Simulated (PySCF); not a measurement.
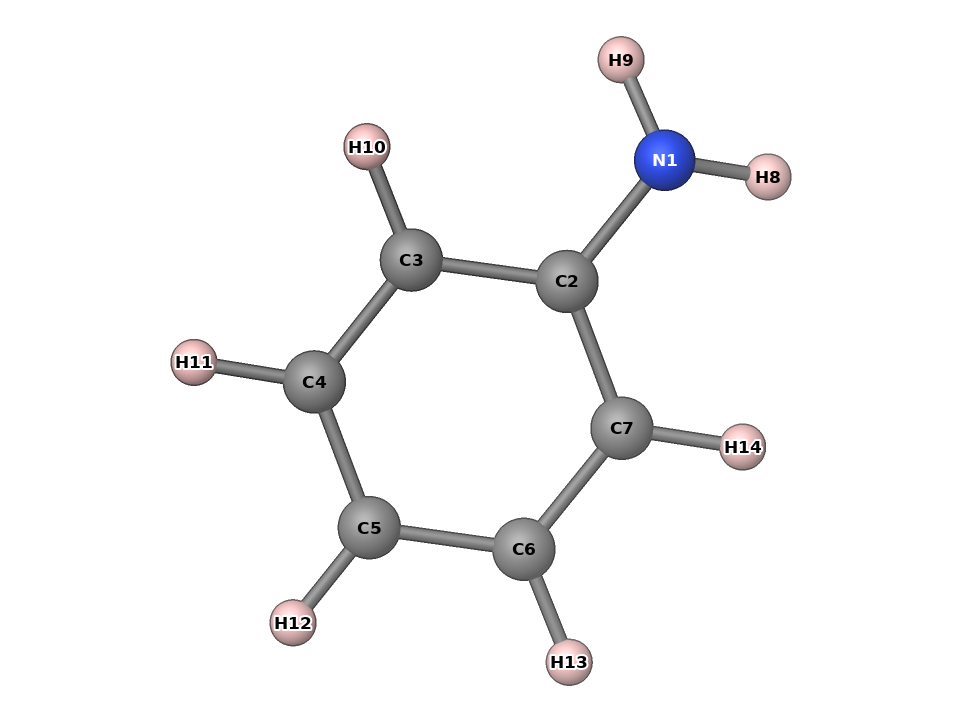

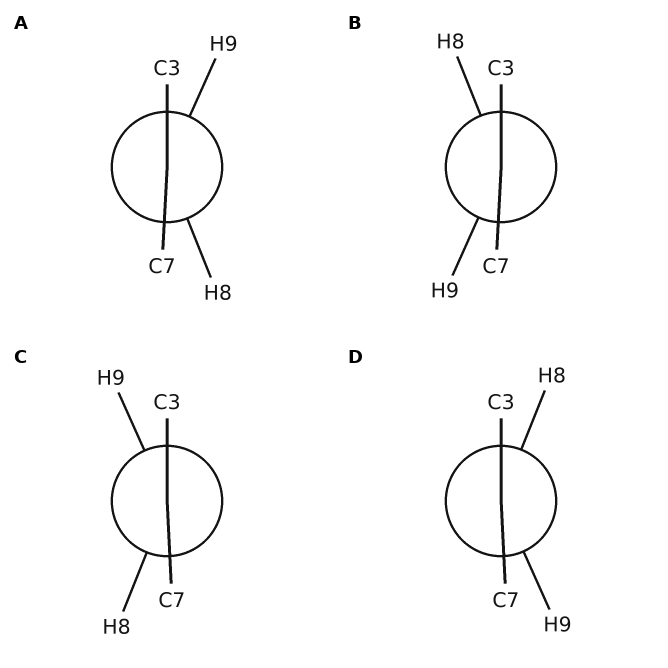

Distant atoms are faded towards the background colour. Bonds that would overlap in a projection are set slightly apart. Computed geometry: PBE0-D3(BJ)/def2-TZVP optimisation. No frequency run is at hand to confirm it as a minimum.

Question: Which Newman projection shows the view along C2–N1, with C2 in front?

Answer: C. The torsion angle C3–C2–N1–H8 is −158°, antiperiplanar (anti).

Run time: the PBE0-D3(BJ)/def2-TZVP geometry optimisation behind this (14 atoms in its input) needed 12 min on 2 threads of Intel Xeon at 2.5 GHz, with a peak memory of 1.5 GiB. The host was shared, so the time is rough.
